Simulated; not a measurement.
# NiTe2 monolayer (2H): phonon inputs changed

Aim: a phonon run on NiTe2 monolayer (2H) at the usual settings, then tests of other inputs against it.

Program: an electronic-structure code. Level of theory: DFT PBEsol, scalar-relativistic, plane waves, PAW. Results are calculated unless marked as measured.

## 1. Starting point

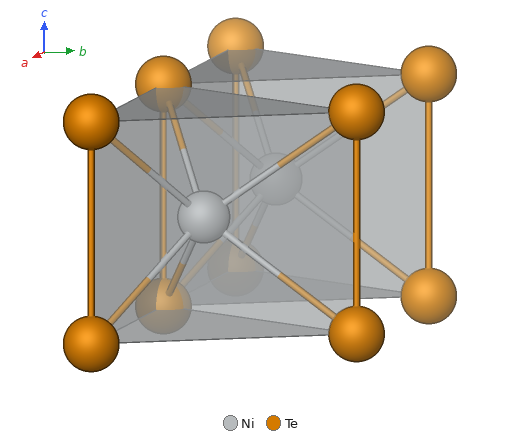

Start, viewed slightly off an axis; nickel light grey, tellurium orange. 2×1×1 cells are drawn. Some periodic images of atoms are drawn too.

The cell holds 3 atoms: 1 Ni and 2 Te. Cell: a = 3.612 Å, b = 3.612 Å, c = 31.000 Å, α = 90.0°, β = 90.0°, γ = 120.0°. Vacuum lies along c.

## 2. Zone-centre response

The cell comes from relaxations at this level that are not shown. The zone centre comes first: it holds the modes that light can see, as far as symmetry allows. No field response is asked, since the mesh shows no gap.

Contents of input.yaml:

```yaml
crystal:
  lattice:
    - [3.6116013507, 0.0, 0.0]
    - [-1.8058006753, 3.127738518, 0.0]
    - [0.0, 0.0, 31.0]
  atoms:
    - { symbol: Ni, position: [0.3333333333, 0.6666666667, 0.3225806452] }
    - { symbol: Te, position: [0.6666666667, 0.3333333333, 0.3702086904] }
    - { symbol: Te, position: [0.6666666667, 0.3333333333, 0.2749526] }
  periodic: [true, true, false]
kpoints:
  mp_grid: { grid: [15, 15, 1] }
hamiltonian:
  xc: pbesol
scf:
  occupations: { method: methfessel_paxton, width: 0.15 }
output:
  eigenvalues: true
phonons:
  method: dfpt
```

The run is started by

```console
dft run input.yaml --threads 8 --pin off --max-ram 14336MiB --backend cpu --events-out ev --progress --plain --runs-dir out
```

Numbers of over 12 decimals in the logs are rounded to 6 here.

The program printed:

```text
Warning: crystal.symmetry: narrowed to the stabiliser of the run's FFT grids — unitary ops 12 → 6. A phonons.method: dfpt run fills in the rows of the dynamical matrix that it does not solve by its symmetry operations, which is exact only for operations that map its FFT grids onto themselves: filled in by any other, the frequencies could depend on the order in which like atoms are typed, or, by more than the grids' own error, on where the crystal sits among the grids' points. Excluded: 6 operations. The run can therefore solve more perturbations, solve them on more k-points, or both, and cost more. [rest of the remark cut]
Engine: dft, aarch64-unknown-linux-gnu
Pseudopotentials: kind: paw
Pseudopotential: Ni, paw, valence charge 18, recommended cutoff 420 eV (normal), Ni.paw
Pseudopotential: Te, paw, valence charge 16, recommended cutoff 420 eV (normal), Te.paw
Functional definition: PBEsol
  exchange = pbesol_x
  correlation = pbesol_c
Crystal: 3 atoms, lattice volume = 350.180 Å³
Basis set: ecut = 420 eV, 6727 PW (Γ), exchange–correlation on 50×50×432 points (8 copies of the dense FFT grid, shifted against one another)
Bands: 30, of which v1, the nominal top of the filled ones, is band 25 counted from 1 (24 counted from 0)
Symmetry: 12 space group operations
k-points: 64 of 225 (irreducible under 2 space group operations, time reversal used)
Non-local potential: Ni, projectors of the file, l = 0: 3, l = 1: 2, l = 2: 3, l = 3: 1
Non-local potential: Te, projectors of the file, l = 0: 2, l = 1: 2, l = 2: 2, l = 3: 2
PAW form: soft (Blöchl's): semilocal exchange-correlation on the pseudo side does not see the compensation charge
PAW frozen core: Ni, regenerated for the run's functional, and the local potential with it (the file was generated under x = pbe(κ = 0.804, μ = 0.219515), c = pbe(β = 0.066725))
PAW frozen core: Te, regenerated for the run's functional, and the local potential with it (the file was generated under x = pbe(κ = 0.804, μ = 0.219515), c = pbe(β = 0.066725))
PAW one-centre angular grid: Ni, 590 points (default); XC on 64 Gauss nodes
PAW one-centre angular grid: Te, 590 points (default); XC on 64 Gauss nodes
Initial density: superposition of atomic densities (neutral atoms: chi_scale 0, normalization atom), corrected by the library's trained network
Initial wavefunctions: pseudopotential atomic-orbital guess
Functional: x = pbesol(κ = 0.804, μ = 0.123457), c = pbesol(β = 0.046)
SCF iter   1: F=—  HF=-19608.145404 eV  |F-HF|=—  |Δ(HF+E_count)|=         —  Δρ=3.94e-3  dr2=3.04e-2  ethr=1.77e-3  ⟨swp⟩=14.7  Hψ=13184  notcnv=0
preconditioner: auto → LDOS  [metal: Δε(μ)=0.026 eV  Ē_g=7.702 eV  σ=0.150 eV  W_gap=0.15  n_scr=18 (ndim 8)  ℏωp=9.3 eV  f_vac=0.771  D(μ)=2.03/eV (n_scr^D=10)  β→1.0]
SCF iter   2: F=—  HF=-19608.143116 eV  |F-HF|=—  |Δ(HF+E_count)|=   2.29e-3  S|Δr|=    0.00e0  Δρ=4.44e-3  dr2=3.71e-2  ethr=6.08e-5  ⟨swp⟩=3.6  Hψ=5358  notcnv=0  defer=14
SCF iter   3: F=—  HF=-19608.138231 eV  |F-HF|=—  |Δ(HF+E_count)|=   4.89e-3  S|Δr|=    0.00e0  Δρ=1.56e-3  dr2=5.55e-3  ethr=6.08e-5  ⟨swp⟩=3.0  Hψ=4148  notcnv=0  defer=14
SCF iter   4: F=—  HF=-19608.137487 eV  |F-HF|=—  |Δ(HF+E_count)|=   7.44e-4  S|Δr|=    0.00e0  Δρ=5.29e-4  dr2=6.69e-4  ethr=1.11e-5  ⟨swp⟩=2.9  Hψ=3148  notcnv=0  defer=14
SCF iter   5: F=—  HF=-19608.137401 eV  |F-HF|=—  |Δ(HF+E_count)|=   8.59e-5  S|Δr|=    0.00e0  Δρ=1.67e-4  dr2=6.93e-5  ethr=1.34e-6  ⟨swp⟩=2.0  Hψ=2670  notcnv=0  defer=14
SCF iter   6: F=—  HF=-19608.137407 eV  |F-HF|=—  |Δ(HF+E_count)|=   6.69e-6  S|Δr|=    0.00e0  Δρ=2.62e-5  dr2=1.37e-6  ethr=1.39e-7  ⟨swp⟩=3.8  Hψ=4453  notcnv=0  defer=14
SCF iter   7: F=—  HF=-19608.137470 eV  |F-HF|=—  |Δ(HF+E_count)|=   6.28e-5  S|Δr|=    0.00e0  Δρ=3.83e-5  dr2=3.59e-6  ethr=2.73e-9  ⟨swp⟩=3.3  Hψ=4190  notcnv=0  defer=14
SCF iter   8: F=—  HF=-19608.137469 eV  |F-HF|=—  |Δ(HF+E_count)|=   9.05e-7  S|Δr|=    0.00e0  Δρ=3.13e-6  dr2=2.73e-8  ethr=2.73e-9  ⟨swp⟩=2.8  Hψ=2742  notcnv=0  defer=13
SCF iter   9: F=—  HF=-19608.137470 eV  |F-HF|=—  |Δ(HF+E_count)|=   6.16e-7  S|Δr|=    0.00e0  Δρ=6.33e-7  dr2=8.92e-10  ethr=5.45e-11  ⟨swp⟩=3.2  Hψ=4093  notcnv=0  defer=12
SCF iter  10: F=—  HF=-19608.137470 eV  |F-HF|=—  |Δ(HF+E_count)|=   6.25e-8  S|Δr|=    0.00e0  Δρ=1.39e-7  dr2=8.02e-11  ethr=1.78e-12  ⟨swp⟩=3.9  Hψ=4750  notcnv=0  defer=12
SCF iter  11: F=—  HF=-19608.137470 eV  |F-HF|=—  |Δ(HF+E_count)|=  4.58e-10  S|Δr|=    0.00e0  Δρ=1.10e-7  dr2=3.50e-11  ethr=1.00e-12  ⟨swp⟩=16.9  Hψ=14265  notcnv=0
SCF iter  12: F=-19608.137470 eV  HF=-19608.137470 eV  |F-HF|=5.46e-11  |Δ(HF+E_count)|=   1.15e-9  S|Δr|=    0.00e0  Δρ=1.10e-8  dr2=7.60e-13  ethr=1.00e-12  ⟨swp⟩=7.6  Hψ=10924  notcnv=0
SCF 1 converged in 12 iterations: F = -19608.137470 eV  dr2 = 7.60e-13
  greatest PAW one-centre occupation: 1.001 electrons in one spin orbital (limit 2), on the Ni atom at site 0 (counted from 0), in its partial waves of l = 1
DFPT response loops at Γ: preconditioner auto → none (partly filled bands, converged f_vac=0.772); β = 0.50; Broyden in place of MSR1
SCF converged after 12 iterations
Stability not checked: this state was not tested for a lower state beside it, because cold or Methfessel-Paxton smearing, or corrected tetrahedra, fill the levels in a way that the test cannot read (fill_not_monotonic; see scf.lower_state_search)
Free energy (F): -19608.137470 eV
Harris-Foulkes:  -19608.137470 eV  (|F-HF|=5.46e-11)
Internal energy: -19608.137517 eV  (E = F + TS)
E sigma→0 (E₀):  -19608.137482 eV
Entropy (-TS):   0.000048 eV (0.016 meV/atom)
Fermi energy:    -4.071799 eV
Step filling:    the computed levels leave a gap of 0.0263 eV = 0.2 smearing widths at the electron count; against every level under it full and every level over it empty, smearing changes F+E_penalty+E_count by -0.319 meV and its σ→0 estimate by -0.331 meV
--- Per-component energies (eV) ---
  E_band       = -1641.963317
  E_kinetic    = 648.390822
  E_local      = -132460.505157  (includes V_loc(G=0)·N_el)
  E_nonlocal   = 25.300287
  E_hartree    = 65877.539130
  E_xc         = -331.633752
  E_vxc        = -318.203092  (∫ρ·V_xc dr)
  E_paw        = -10768.862033  (= ΣΔE_a)
  E_vpaw       = -1292.024338  (= ΣTr[D̂ρ^β])
  E_aug_tail   = 0.000093  (compensation charges beyond the density's cutoff)
  E_ewald      = 57400.686173
  E_core_change = 0.946919  (= ΣΔE_core)
  E_smearing   = 0.000048  (= −TS)
  E_closure    = 0.000000  (closes the sum)
  Σ components = -19608.137470   (vs F -19608.137470, Δ=0.00e0)
--- Band table (eV; the first three rows and the last of 64) ---
  k-point 0: bands = [... 21 lower, -6.0169, -5.4162, -2.8553, -2.8553, -2.2430, -2.2430, -0.6767 (-0.6779°), -0.2472, ... 1 higher]
  k-point 1: bands = [... 21 lower, -6.0306, -5.3377, -3.2725, -3.0064, -2.6105, -2.2794, -0.5975 (-0.5988°), -0.1746, ... 1 higher]
  k-point 2: bands = [... 21 lower, -6.0770, -5.1611, -4.0632, -3.3929, -3.3871, -2.3749, -0.4025 (-0.4037°), 0.0303, ... 1 higher]
  k-point 63: bands = [... 21 lower, -6.3222, -6.1125, -5.8374, -5.2122, -4.1119, -2.8969, -0.4998, 1.3370, ... 1 higher]
  ° read free of the cell's end (the report's vacuum.weakly_bound_levels)
--- Phonons (Γ-DFPT): 6 representative perturbations + reference, on 64 of 225 k-points (Σ response iterations 27) ---
  ASR residual: 2.868e-5 → 0.000e0 eV/Å²; symmetrization residual: 3.117e-5 eV/Å²
  The last average, over the group as it would stand without the narrowing to the FFT grids, took up to 4.430e-6 eV/Å² of the zone centre's force constants
  ASR residual per site (eV/Å²): 1.62e-5 1.65e-5 2.87e-5
  Γ frequencies (cm⁻¹): 0.00 0.00 0.00 93.14 93.14 160.32 187.16 204.96 204.96
  non-analytic LO–TO correction: not included (Born effective charges unavailable; polar crystals: no LO–TO splitting at Γ)
```

Run time: 91 s. Hardware: 8 threads of Arm Neoverse V1, shared host; peak memory 2.6 GiB.

This run has no spin polarisation, although Ni can carry a moment.

This step gave:

* gap on the k-mesh: 0 eV
* sum-rule residual before enforcement: 2.87e-5 eV/Å²
* point group: -6m2
* area per atom: 3.765 Å²
* highest optical mode at the zone centre (no LO-TO term): 205.0 cm⁻¹
* lowest optical zone-centre mode: 93.14 cm⁻¹

Patterns of degenerate modes are one choice out of their space. Modes at Γ, with each element's share of the kinetic energy:

```
mode  frequency (cm⁻¹)  symmetry  Ni %  Te %
   1               0.0  acoustic    19    81
   2               0.0  acoustic    19    81
   3               0.0  acoustic    19    81
   4              93.1       E''     0   100
   5              93.1       E''     0   100
   6             160.3       A1'     0   100
   7             187.2      A2''    81    19
   8             205.0        E'    81    19
   9             205.0        E'    81    19
```

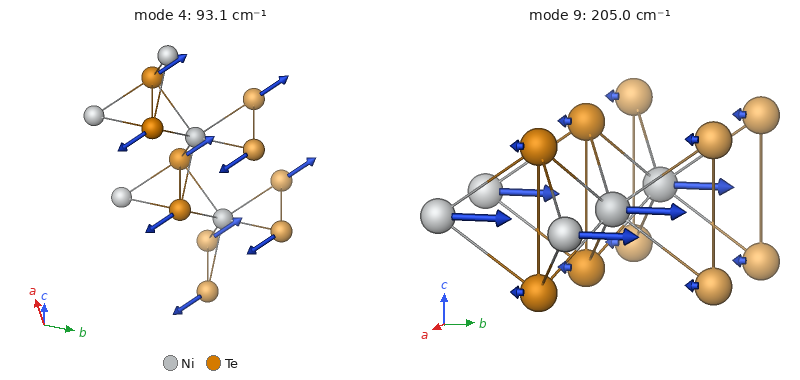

Displacement patterns of modes 4 and 9 at Γ; arrows are exaggerated. 2×1×1 cells are drawn. Some periodic images of atoms are drawn too.

Before it was imposed, the acoustic sum rule was missed by 2.9e-5 eV/Å². Small misses are needed for a sound result but don't prove that mesh and cutoff are converged. The lowest optical mode is real, 93.1 cm⁻¹.

## 3. Phonons on a q mesh

Stability and thermal properties need the whole zone. Linear response on a 3×3×1 q mesh gives force constants as far as a supercell of that size would.

input.yaml, as its differences from that of step 2:

```diff
@@ -20 +20,10 @@
   method: dfpt
+  qmesh: [3, 3, 1]
+  temperatures: { t_max: 1000, t_step: 50 }
+  qpath:
+    path:
+      - [0.0, 0.0, 0.0]
+      - [0.5, 0.0, 0.0]
+      - [0.33333333, 0.33333333, 0.0]
+      - [0.0, 0.0, 0.0]
+    npoints: 10
```

The program printed:

```text
[...]
Crystal: 3 atoms, lattice volume = 350.180 Å³
Basis set: ecut = 420 eV, 6727 PW (Γ), exchange–correlation on 50×50×432 points (8 copies of the dense FFT grid, shifted against one another)
Bands: 30, of which v1, the nominal top of the filled ones, is band 25 counted from 1 (24 counted from 0)
Symmetry: 12 space group operations
k-points: 27 of 225 (irreducible under 6 space group operations, time reversal used)
[...]
SCF iter   1: F=—  HF=-19608.145911 eV  |F-HF|=—  |Δ(HF+E_count)|=         —  Δρ=3.82e-3  dr2=2.83e-2  ethr=1.77e-3  ⟨swp⟩=14.3  Hψ=5449  notcnv=0
[...]
SCF iter  12: F=-19608.137470 eV  HF=-19608.137470 eV  |F-HF|=1.82e-11  |Δ(HF+E_count)|=   1.76e-9  S|Δr|=    0.00e0  Δρ=1.20e-8  dr2=7.06e-13  ethr=1.00e-12  ⟨swp⟩=15.7  Hψ=5734  notcnv=0
SCF 1 converged in 12 iterations: F = -19608.137470 eV  dr2 = 7.06e-13
[...]
phonons: the bands overlap, so this run is a metal and interpolates without the dipole-dipole term. If the crystal is really an insulator or semiconductor, its LO-TO splitting is missing
NSCF: frozen V_eff on 27 k-points
[...]
DFPT response loops at q = (0, 0, 0) (fractional): preconditioner auto → none (partly filled bands, converged f_vac=0.772); β = 0.50; Broyden in place of MSR1
[...]
SCF converged after 12 iterations
[...]
Free energy (F): -19608.137470 eV
[...]
Internal energy: -19608.137517 eV  (E = F + TS)
E sigma→0 (E₀):  -19608.137482 eV
Entropy (-TS):   0.000048 eV (0.016 meV/atom)
Fermi energy:    -4.071799 eV
[...]
--- Band table (eV; the first three rows and the last of 27) ---
  k-point 0: bands = [... 21 lower, -6.0169, -5.4163, -2.8553, -2.8553, -2.2430, -2.2430, -0.6767 (-0.6779°), -0.2472, ... 1 higher]
  k-point 1: bands = [... 21 lower, -6.0306, -5.3377, -3.2725, -3.0064, -2.6105, -2.2794, -0.5975 (-0.5988°), -0.1745, ... 1 higher]
  k-point 2: bands = [... 21 lower, -6.0770, -5.1611, -4.0632, -3.3929, -3.3871, -2.3749, -0.4025 (-0.4037°), 0.0303, ... 1 higher]
  k-point 26: bands = [... 21 lower, -6.4658, -6.1888, -6.1299, -5.1372, -4.6211, -2.4113, -0.4497, -0.2965, ... 1 higher]
  ° read free of the cell's end (the report's vacuum.weakly_bound_levels)
--- Phonons (Γ-DFPT): 6 representative perturbations + reference (Σ response iterations 30) ---
  ASR residual: 3.232e-5 → 0.000e0 eV/Å²; symmetrization residual: 8.364e-6 eV/Å²
[...]
ASR residual per site (eV/Å²): 2.25e-5 1.86e-5 3.23e-5
  Γ frequencies (cm⁻¹): 0.00 0.00 0.00 93.14 93.14 160.32 187.16 204.96 204.96
--- Phonons (arbitrary-q DFPT): 3 irreducible q on the 3×3×1 mesh ---
  q = [0.0000, 0.0000, 0.0000] (star 1, of the zone-centre solve; hermiticity 2.21e-6, symmetrization 2.73e-10, taken by the last average 9.67e-7): -0.00 0.00 0.00 93.14 93.14 160.32 187.16 204.96 204.96
  q = [0.0000, 0.3333, 0.0000] (star 6, 9 solved perturbations on 120 of 225 k-point pairs; hermiticity 1.48e-5, symmetrization 9.73e-10, taken by the last average 1.85e-6): 45.81 49.53 74.38 96.71 112.36 113.94 192.56 196.65 204.16
  q = [0.3333, 0.3333, 0.0000] (star 2, 6 solved perturbations in 498 linear systems a pass and spin channel, the states on 120 of 225 k-point pairs; hermiticity 1.43e-5, symmetrization 2.48e-6, taken by the last average 1.10e-6): 41.01 83.04 83.19 94.21 108.50 114.91 179.47 195.95 215.95
  sum rule: each row above includes the acoustic sum rule's correction from the zone centre's row sums; it moved no ω² by more than (0.32 cm⁻¹)²
  mesh force constants: q→R imaginary residual 0.00e0; ASR residual 3.232e-5 → 0.000e0 eV/Å²; symmetrization residual 6.217e-15 eV/Å²
  interpolated dispersion: 31 rows × 9 modes
  density of states and harmonic sums: on the 21×21×1 q-mesh, interpolated from the force constants of a 3×3×1 supercell (no non-analytic term)
  largest difference from the sums on the solved wave vectors: F 7.67e-2 eV, S 9.78e-5 and C_V 2.11e-5 eV/K
  zero-point energy: 0.067102 eV/cell   skipped modes (ω ≤ 0): 8, of them read as no rigid motion or as one in doubt: 5 (8.163e-2 modes/cell left out, lowest -9.60 cm⁻¹)   left out of the sums: 9.83e-3 of the cell's modes: C_V's classical limit lies that fraction below 3 k_B per atom; for a crystal, a wire or a layer, F and S can be off by more, and a phonons.interpolated_qmesh denser along its periods is the remedy for the sampling
```

The job ended after 6.1 min (8 threads; peak memory 3.4 GiB).

This step gave:

```yaml
sum_rule_residual_before_enforcement: 3.23e-5 eV/Å²
lowest_frequency_on_the_path: -9.670 cm⁻¹
highest_frequency_on_the_path_or_at_a_solved_wavevector: 216 cm⁻¹
lowest_mode_on_the_q_mesh_acoustic_modes_at_gamma_apart: 41.01 cm⁻¹
```

Frequencies (cm⁻¹) solved at each irreducible wavevector; negative means imaginary. Frequencies by wavevector, by row:

```
q in reciprocal lattice units  star  mode 1  mode 2  mode 3  mode 4  mode 5  mode 6  mode 7  mode 8  mode 9
                        0 0 0     1       0       0       0    93.1    93.1   160.3   187.2     205     205
                   0 0.3333 0     6    45.8    49.5    74.4    96.7   112.4   113.9   192.6   196.7   204.2
              0.3333 0.3333 0     2      41      83    83.2    94.2   108.5   114.9   179.5   195.9   215.9
```

Symmetry leaves 3 wavevectors to solve. The lowest mode among them, the acoustic zeros apart, lies at q = (0.333, 0.333, 0) and is real, 41.0 cm⁻¹. Between them the interpolated path dips to 10i cm⁻¹.

[end of part 1 of 2]

[Logs are printed without paths, hosts, clocks, repeated set-up lines and the standing remarks that a program may print on its own settings, such as how far it seeks lower states.]

[Hosts, paths, dates, database ids (printed as entryN), source tags and the programs' standing remarks are cut or masked in the printed files.]
